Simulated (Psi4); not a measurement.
# SnH2SO (SMILES [OH][Sn][SH]): methods side by side

The species is SnH2SO (5 atoms), meant as a singlet with charge 0. As SMILES, `[OH][Sn][SH]`. The shape was relaxed beforehand at PBE0/def2-TZVP. This is one conformer, not always the lowest.

```xyz
5

O    -1.0598   -1.1046   -0.0735
Sn   -1.2324    0.8488   -0.3189
S     1.1142    1.4967   -0.0055
H    -0.1867   -1.4608    0.1080
H     1.5765    0.2536    0.2091
```

Quantity: the dipole moment, in D. The values are calculated.

```json
{"level": "PBE-D4/def2-TZVPP (density fitting, core potential)", "kind": "GGA", "program": "Psi4", "value (D)": "0.34", "CPU time": "30 s"}
{"level": "r2SCAN-D4/def2-TZVPP (density fitting, core potential)", "kind": "meta-GGA", "program": "Psi4", "value (D)": "0.32", "CPU time": "82 s"}
{"level": "B3LYP-D4/def2-TZVPP (density fitting, core potential)", "kind": "global hybrid", "program": "Psi4", "value (D)": "0.47", "CPU time": "31 s"}
{"level": "PBE0-D4/def2-TZVPP (density fitting, core potential)", "kind": "global hybrid", "program": "Psi4", "value (D)": "0.42", "CPU time": "30 s"}
{"level": "wB97M-V/def2-TZVPP (density fitting, core potential)", "kind": "range-separated hybrid", "program": "Psi4", "value (D)": "0.53", "CPU time": "80 s"}
```

The values span 0.32 to 0.53 D. Magnitudes only. CPU times are rough (shared hosts).

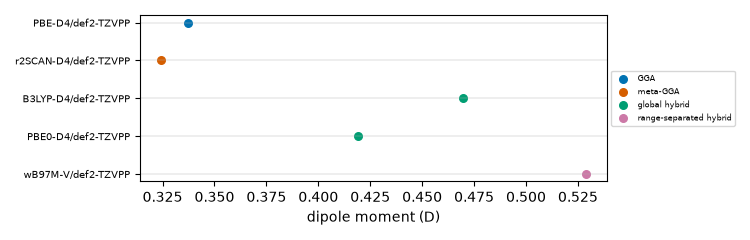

The values of the table, level by level.

Hardware used for the timed runs behind this: 2 threads of Intel Xeon at 2.6 GHz (Ice Lake). The machines were shared with other jobs.
